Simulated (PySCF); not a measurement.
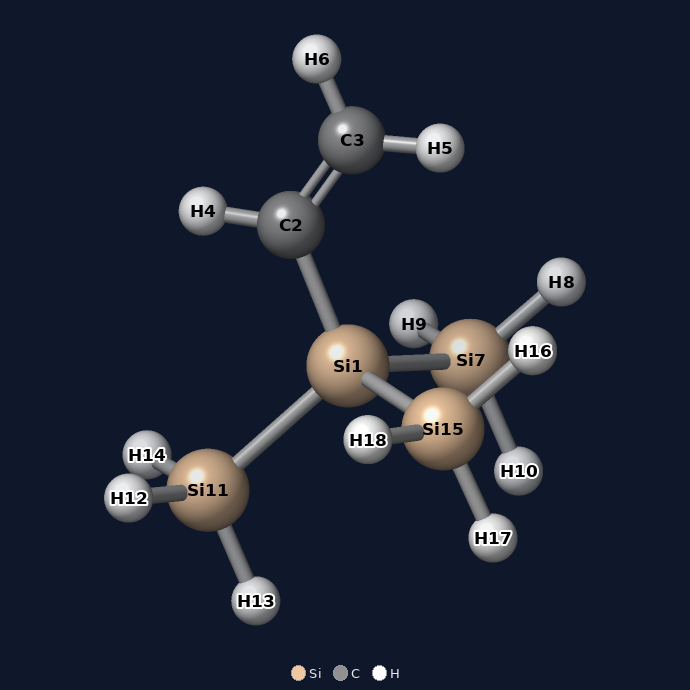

The computed structure is the end point of a PBE0-D3(BJ)/def2-SVP optimisation. No frequency run is at hand to confirm it as a minimum. Method: B3LYP/pcJ-1 indirect spin-spin coupling, non-relativistic, gas phase (PySCF 2.14.0). Isotopes: 13C, 1H, 29Si.

Give the spin–spin coupling constants of these pairs, with the number of bonds between them: Si1/Si7, Si1/C2, Si11/H12, Si1/H14, Si1/H12, Si1/H4, C3/Si7, H4/Si7, Si7/H12, Si7/H13, H9/Si15, H10/Si15, Si11/H17.

```json
{"pair": "Si1, Si7", "bonds apart": "1", "J (Hz)": "59.1"}
{"pair": "Si1, C2", "bonds apart": "1", "J (Hz)": "−52.7"}
{"pair": "Si11, H12", "bonds apart": "1", "J (Hz)": "−209.2"}
{"pair": "Si1, H14", "bonds apart": "2", "J (Hz)": "−6.0"}
{"pair": "Si1, H12", "bonds apart": "2", "J (Hz)": "−6.0"}
{"pair": "Si1, H4", "bonds apart": "2", "J (Hz)": "−13.2"}
{"pair": "C3, Si7", "bonds apart": "3", "J (Hz)": "−3.0"}
{"pair": "H4, Si7", "bonds apart": "3", "J (Hz)": "−2.7"}
{"pair": "Si7, H12", "bonds apart": "3", "J (Hz)": "−12.0"}
{"pair": "Si7, H13", "bonds apart": "3", "J (Hz)": "0.5"}
{"pair": "H9, Si15", "bonds apart": "3", "J (Hz)": "−12.1"}
{"pair": "H10, Si15", "bonds apart": "3", "J (Hz)": "0.9"}
{"pair": "Si11, H17", "bonds apart": "3", "J (Hz)": "0.6"}
```

The B3LYP/pcJ-1 indirect spin-spin coupling run behind this (18 atoms in its input) took 1.7 min of wall time on one thread of Intel Xeon 6975P-C, with a peak memory of 1.4 GiB. The host was shared with other jobs, which can slow a run.
